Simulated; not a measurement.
**Run report: Si2NH6F (charge −1), geometry relaxation (part 1 of 2)**

System: Si2NH6F, charge −1, multiplicity 2.
Method: r2SCAN/def2-SVP, UKS.

The geometry comes from this level: PBE0-D4/def2-TZVP. Figures and captions count atoms from 1; the log counts them from 0 in places.

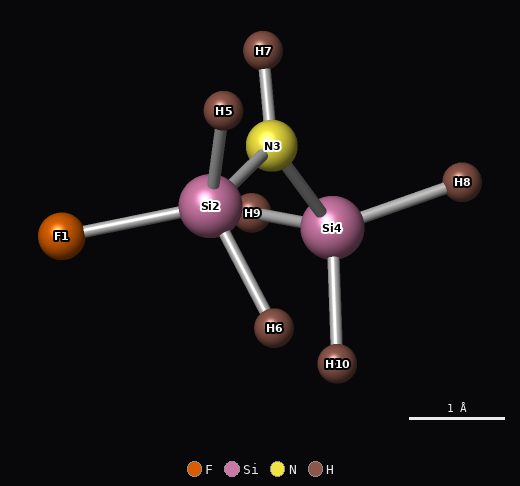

Fig. 1: The starting structure (ball-and-stick view, seen at an oblique angle; atoms are numbered from 1 in the order of the input). Bond lengths as drawn: F–Si 1.60 Å, H–N 1.01 Å, H–Si 1.48 to 1.49 Å and N–Si 1.71 to 1.73 Å.

### Summary

- outcome: converged
- total energy: −736.811898 hartree
- basis functions: 94
- largest force: 0.010 eV/Å
- ⟨S²⟩: 0.754
- SCF solution under orbital rotations: stable
- hardware: 1 thread of Intel Xeon @ 2.90GHz (Ice Lake), 32 GiB of memory available, shared host
- wall time: 2.1 min
- peak memory: 0.22 GiB

### Input file
```yaml
basis:
  gaussian:
    orbitals: def2-SVP
crystal:
  periodic: [false, false, false]
  atoms:
    - {symbol: F, position_ang: [-1.561500, 0.994300, -1.776700]}
    - {symbol: Si, position_ang: [-0.375000, 1.301800, -0.745900]}
    - {symbol: N, position_ang: [0.514800, -0.094800, -0.335900]}
    - {symbol: Si, position_ang: [0.194800, -1.236100, 0.928700]}
    - {symbol: H, position_ang: [0.517200, 2.267200, -1.426700]}
    - {symbol: H, position_ang: [-1.010100, 1.839400, 0.475900]}
    - {symbol: H, position_ang: [1.264300, -0.336200, -0.970000]}
    - {symbol: H, position_ang: [1.391500, -1.422100, 1.791600]}
    - {symbol: H, position_ang: [-0.186300, -2.569800, 0.392000]}
    - {symbol: H, position_ang: [-0.924400, -0.683300, 1.730300]}
hamiltonian:
  xc: r2scan
total_charge: -1
relax: {}
magnetization:
  spin_polarized: true
  initial_magnetization: 1
```

Run as:
```bash
dft run run.yaml --threads 1 --pin off --max-ram 3480MiB --events-out events.jsonl --progress --plain --runs-dir runs
```

### What the program printed
```
The last accepted step is kept in runs//last_step.txt (removed where the run ends without a failure and the disk answers)
Functional definition: r2SCAN
  name "r2SCAN"
  parameter k0 = 0.174
  parameter k1 = 0.065
  parameter a1 = 4.9479
  exchange = r2scan_x(k0 = k0, k1 = k1, a1 = a1)
  correlation = r2scan_c
1060 factors; their error is unknown
mean field evaluation 1: about -20044.7633 eV, gradient 2.8e1 eV
mean field evaluation 2: about -20031.1539 eV, gradient 5.8e1 eV
mean field evaluation 4: about -20048.6493 eV, gradient 2.5e0 eV
mean field evaluation 8: about -20048.7036 eV, gradient 1.5e-1 eV
mean field evaluation 16: about -20048.6234 eV, gradient 4.6e-4 eV
mean field -20048.62338379 eV, -736.7733199091 hartree, gradient 4.4e-5 eV, S^2 0.754365; 3 other end points of the search recorded, 0 dependent functions left out
the calculation of the forces begins
reference -20048.62339589 eV, -736.7733203538 hartree; 26, 25 occupied and 68, 69 virtual orbitals, 1060 factors
relax step   1: F+E_penalty+E_count = -20048.62338379 eV  Δ(F+E_penalty+E_count) = +0.000e0 eV  max|allowed force component| = 1.418e0 eV/Å  Δτ_max = 0.0000 Å  (57 SCF iters, accepted)
these checks for a lower state are left out or cut short: starts, cluster_reference, orbital_swaps, neighbouring_geometries, increment
1060 factors; their error is unknown
mean field evaluation 32: about -20048.8626 eV, gradient 6.0e-3 eV
mean field -20048.86261342 eV, -736.7821114360 hartree, gradient 8.0e-5 eV, S^2 0.754664; 0 other end points of the search recorded, 0 dependent functions left out
[... from here on the field's lines of each further geometry are left out, up to the last ...]
relax step   2: F+E_penalty+E_count = -20048.86261342 eV  Δ(F+E_penalty+E_count) = -2.392e-1 eV  max|allowed force component| = 1.147e0 eV/Å  Δτ_max = 0.0912 Å  (38 SCF iters, accepted)
relax step   3: F+E_penalty+E_count = -20049.11320251 eV  Δ(F+E_penalty+E_count) = -2.506e-1 eV  max|allowed force component| = 9.579e-1 eV/Å  Δτ_max = 0.1956 Å  (40 SCF iters, accepted)
relax step   4: F+E_penalty+E_count = -20049.27371350 eV  Δ(F+E_penalty+E_count) = -1.605e-1 eV  max|allowed force component| = 1.246e0 eV/Å  Δτ_max = 0.1972 Å  (39 SCF iters, accepted)
relax step   5: F+E_penalty+E_count = -20049.40894319 eV  Δ(F+E_penalty+E_count) = -1.352e-1 eV  max|allowed force component| = 6.839e-1 eV/Å  Δτ_max = 0.1537 Å  (35 SCF iters, accepted)
relax step   6: F+E_penalty+E_count = -20049.55738394 eV  Δ(F+E_penalty+E_count) = -1.484e-1 eV  max|allowed force component| = 4.690e-1 eV/Å  Δτ_max = 0.1995 Å  (35 SCF iters, accepted)
relax step   7: F+E_penalty+E_count = -20049.63302463 eV  Δ(F+E_penalty+E_count) = -7.564e-2 eV  max|allowed force component| = 2.881e-1 eV/Å  Δτ_max = 0.1909 Å  (34 SCF iters, accepted)
relax step   8: F+E_penalty+E_count = -20049.62342688 eV  Δ(F+E_penalty+E_count) = +9.598e-3 eV  max|allowed force component| = 5.858e-1 eV/Å  Δτ_max = 0.2000 Å  (33 SCF iters, rejected (line search))
relax step   9: F+E_penalty+E_count = -20049.66472224 eV  Δ(F+E_penalty+E_count) = -3.170e-2 eV  max|allowed force component| = 1.107e-1 eV/Å  Δτ_max = 0.1000 Å  (33 SCF iters, accepted)
relax step  10: F+E_penalty+E_count = -20049.66918016 eV  Δ(F+E_penalty+E_count) = -4.458e-3 eV  max|allowed force component| = 1.777e-1 eV/Å  Δτ_max = 0.1000 Å  (33 SCF iters, accepted)
relax step  11: F+E_penalty+E_count = -20049.67206611 eV  Δ(F+E_penalty+E_count) = -2.886e-3 eV  max|allowed force component| = 5.718e-2 eV/Å  Δτ_max = 0.0418 Å  (33 SCF iters, accepted)
relax step  12: F+E_penalty+E_count = -20049.67232611 eV  Δ(F+E_penalty+E_count) = -2.600e-4 eV  max|allowed force component| = 6.736e-2 eV/Å  Δτ_max = 0.0155 Å  (34 SCF iters, accepted)
relax step  13: F+E_penalty+E_count = -20049.67273242 eV  Δ(F+E_penalty+E_count) = -4.063e-4 eV  max|allowed force component| = 3.508e-2 eV/Å  Δτ_max = 0.0117 Å  (35 SCF iters, accepted)
relax step  14: F+E_penalty+E_count = -20049.67298803 eV  Δ(F+E_penalty+E_count) = -2.556e-4 eV  max|allowed force component| = 2.237e-2 eV/Å  Δτ_max = 0.0110 Å  (34 SCF iters, accepted)
relax step  15: F+E_penalty+E_count = -20049.67309052 eV  Δ(F+E_penalty+E_count) = -1.025e-4 eV  max|allowed force component| = 1.513e-2 eV/Å  Δτ_max = 0.0153 Å  (34 SCF iters, accepted)
the calculation of the forces begins
reference -20049.67313751 eV, -736.8118976469 hartree; 26, 25 occupied and 68, 69 virtual orbitals, 1060 factors
relax step  16: F+E_penalty+E_count = -20049.67312568 eV  Δ(F+E_penalty+E_count) = -3.516e-5 eV  max|allowed force component| = 9.070e-3 eV/Å  Δτ_max = 0.0034 Å  (27 SCF iters, accepted)
```

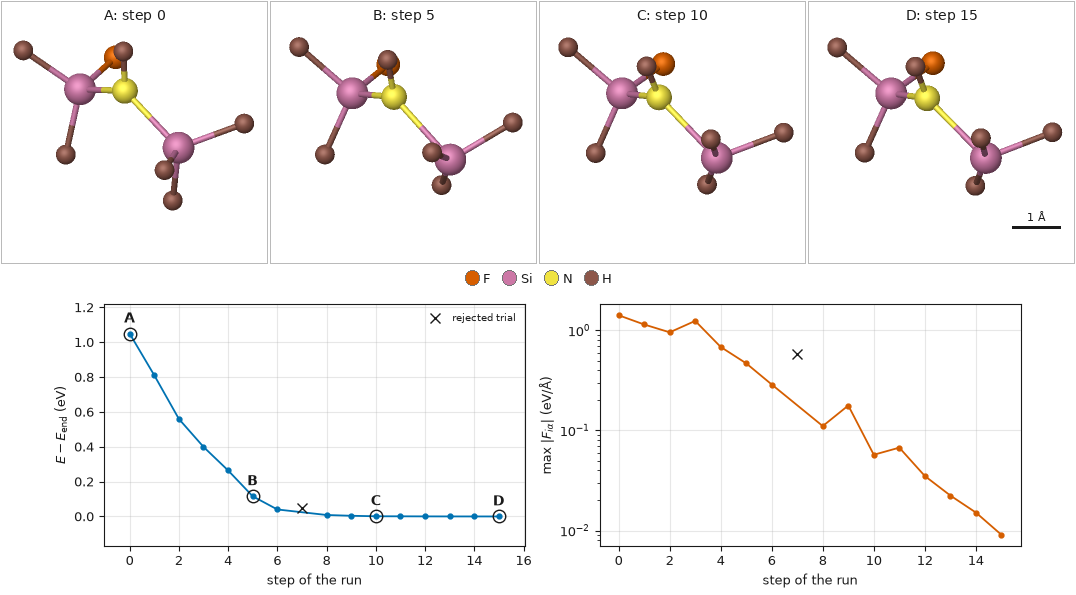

Fig. 2: Frames of the relaxation (ball-and-stick view, seen at a tilt) above the curves, on which the letters mark them (the first geometry is step 0 here and step 1 in the log).

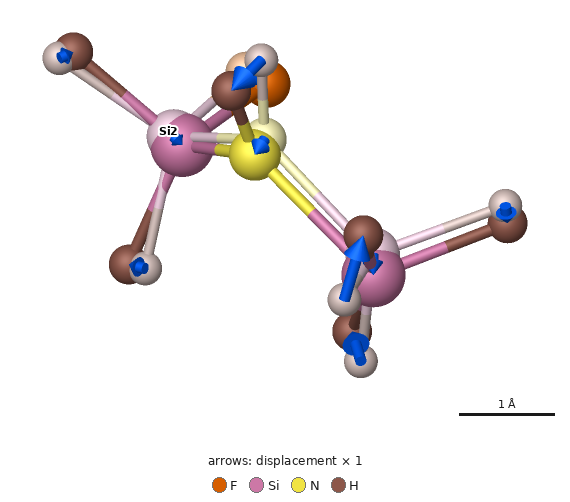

Fig. 3: Start (faint) and end (solid) with the displacements as blue arrows, at true length (ball-and-stick view, seen at a tilt). The two geometries are laid on each other by the best rigid fit. After 15 geometry steps the energy has fallen by 1.050 eV. The largest force component goes from 1.4 to 0.0091 eV/Å. The line search rejected the trial step at point 7 (counted from 0) and went back. The atom that moves furthest after the best rigid fit is H8 (0.75 Å). Largest moves by element: H 0.75 Å, F 0.26 Å, Si 0.23 Å, N 0.23 Å. Distances before and after: Si4–H10 1.483 → 1.614 Å, Si4–H8 1.487 → 1.608 Å, N3–Si4 1.733 → 1.833 Å, F1–Si2 1.602 → 1.649 Å. Among the angles that change: H8–Si4–H10 109.9° → 166.6°, N3–Si4–H8 110.9° → 90.3°, N3–Si4–H10 106.7° → 86.4°. (Atoms are counted from 1 in the order of the input.)

```
1060 factors; their error is unknown
mean field -20049.67312568 eV, -736.8118972120 hartree, gradient 2.3e-5 eV, S^2 0.754161; 1 other end points of the search recorded, 0 dependent functions left out
the calculation of the forces begins
reference -20049.67313751 eV, -736.8118976469 hartree; 26, 25 occupied and 68, 69 virtual orbitals, 1060 factors
Total energy: -20049.67313751 eV, -736.8118976469 hartree
Atom 0 at    -1.626801     0.790073    -1.663267 Å, force    -0.001305    -0.001085     0.001397 eV/Å
Atom 1 at    -0.398442     1.216599    -0.649116 Å, force     0.003229     0.005856    -0.005373 eV/Å
Atom 2 at     0.622923    -0.030213    -0.137312 Å, force     0.006818     0.003107    -0.004661 eV/Å
Atom 3 at     0.189280    -1.259385     1.151581 Å, force     0.002107    -0.004055     0.001202 eV/Å
Atom 4 at     0.426465     2.163164    -1.491572 Å, force    -0.000268    -0.003783     0.003307 eV/Å
Atom 5 at    -1.064453     2.037559     0.406385 Å, force     0.000358    -0.000746    -0.001667 eV/Å
Atom 6 at     1.550727    -0.109371    -0.554324 Å, force    -0.009070     0.002050     0.004697 eV/Å
Atom 7 at     1.719241    -1.750038     1.211562 Å, force     0.000223    -0.000560    -0.000565 eV/Å
Atom 8 at    -0.379789    -2.525532     0.501917 Å, force    -0.000601     0.000074     0.000621 eV/Å
Atom 9 at    -1.213851    -0.472456     1.287446 Å, force    -0.001490    -0.000858     0.001043 eV/Å
Dipole moment:     0.035121     0.765634    -0.686322 e Å
```

### Trajectory as extended XYZ (Å, eV, eV/Å), 16 frames, from step=1 to step=16
```
10
Properties=species:S:1:pos:R:3:forces:R:3 step=1 energy=-20048.62338
F    -1.5615    0.9943   -1.7767   -1.4184  -0.0584  -1.2588
Si   -0.3750    1.3018   -0.7459    0.8438   0.0770   1.1549
N     0.5148   -0.0948   -0.3359   -0.7899   1.1144   0.2378
Si    0.1948   -1.2361    0.9287    0.0376  -1.2800   1.1140
H     0.5172    2.2672   -1.4267    0.1977   0.2275  -0.2354
H    -1.0101    1.8394    0.4759   -0.1585   0.2524   0.1416
H     1.2643   -0.3362   -0.9700    1.2763  -0.4737  -0.9606
H     1.3915   -1.4221    1.7916    0.3885  -0.0310   0.1273
H    -0.1863   -2.5698    0.3920   -0.0327  -0.3220  -0.2495
H    -0.9244   -0.6833    1.7303   -0.3447   0.4937  -0.0714
10
Properties=species:S:1:pos:R:3:forces:R:3 step=2 energy=-20048.86261
F    -1.5937    1.0450   -1.8005   -0.7823   0.0637  -0.6969
Si   -0.3981    1.2947   -0.7291    0.5094  -0.2571   0.9005
N     0.4967   -0.1137   -0.3237   -0.1195   0.7864  -0.3739
Si    0.2106   -1.2832    0.9592    0.0629  -1.1471   0.9281
H     0.5198    2.2512   -1.4224    0.0408   0.0863  -0.0855
H    -1.0393    1.8962    0.4739   -0.0257   0.2277  -0.0959
H     1.2852   -0.3446   -0.9602    0.3042  -0.1645  -0.1227
H     1.4421   -1.4477    1.8058    0.1636   0.0490  -0.1013
H    -0.1609   -2.6232    0.3881    0.0674  -0.0630  -0.1515
H    -0.9372   -0.6142    1.6721   -0.2209   0.4185  -0.2010
10
Properties=species:S:1:pos:R:3:forces:R:3 step=3 energy=-20049.11320
F    -1.6379    1.1089   -1.8191    0.0859  -0.0453   0.1857
Si   -0.4318    1.2541   -0.6801   -0.0256  -0.1577   0.2250
N     0.4692   -0.1576   -0.2852    0.9579  -0.0288  -0.8510
Si    0.2239   -1.3812    1.0273   -0.8447   0.0999   0.8493
H     0.5025    2.2112   -1.3954   -0.0083  -0.1448   0.0539
H    -1.0592    2.0177    0.4534    0.0938   0.0140  -0.1818
H     1.3053   -0.3687   -0.9085   -0.6983   0.2656   0.4892
H     1.5354   -1.4520    1.7862    0.2504   0.0254  -0.3839
H    -0.1117   -2.6937    0.3492    0.2598   0.0012  -0.2278
H    -0.9705   -0.4783    1.5354   -0.0709  -0.0295  -0.1586
```
